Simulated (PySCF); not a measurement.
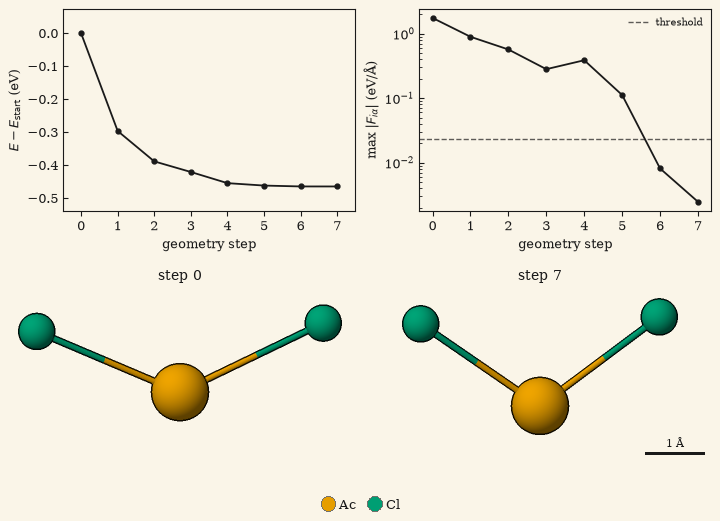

First and last geometry of a relaxation of AcCl₂ (charge +1), with the history of the run. Style: ball-and-stick. Shown from a free direction.

The calculation used RKS PBE0, Ac Stuttgart RSC 1997 with ECP60, Cl def2-SVP; non-relativistic Hamiltonian with scalar-relativistic core potentials; density fitting (PySCF 2.14.0).

The input:
```
mol = gto.M(atom='''
Ac     0.00000     0.00000    -0.26572
Cl     2.52110    -0.00000     0.86258
Cl    -2.52110     0.00000     0.86258''',
    basis={'Ac': 'Stuttgart RSC 1997', 'Cl': 'def2-SVP'},
    ecp={'Ac': 'Stuttgart RSC 1997'},
    charge=1, spin=0)
mf = dft.RKS(mol, xc='PBE0')
mf.grids.atom_grid = (50, 194)  # f atoms: at least (60, 302), unpruned
mf = mf.density_fit()  # Ac AutoAux, Cl def2-universal-JKFIT
mf.conv_tol = 1e-08; mf.max_cycle = 55
mf.kernel(dm0)
# quasi-Newton relaxation in Cartesian coordinates to a largest gradient under 0.00045 Eh/bohr, steps kept in the point group
```

Run as
```bash
OMP_NUM_THREADS=2 python run.py
```

> Read the history and describe the run.

It converged. The largest moves after the best rigid fit, 0.44 Å, are those of Cl2 and Cl3. By element the largest moves are Cl 0.44 Å, Ac 0.24 Å. Among the contacts that change: Ac1–Cl2 2.762 → 2.572 Å. Bond angles that change, for instance: Cl2–Ac1–Cl3 131.8° → 109.4°. After 7 geometry steps the energy has fallen by 0.464 eV. Largest force component: 1.8 eV/Å at the start, 0.0025 eV/Å at the end. The run took 96 s on 2 threads of Intel(R) Xeon(R) Platinum 8259CL CPU @ 2.50GHz (Skylake/Cascade Lake), on a shared host, peak memory 0.73 GiB.

| step | E − E(0), eV | largest force component, eV/Å |
| --- | --- | --- |
| 0 | 0.0000 | 1.7597 |
| 1 | -0.2963 | 0.8977 |
| 2 | -0.3884 | 0.5703 |
| 3 | -0.4205 | 0.2821 |
| 4 | -0.4543 | 0.3882 |
| 5 | -0.4617 | 0.1120 |
| 6 | -0.4643 | 0.0081 |
| 7 | -0.4644 | 0.0025 |
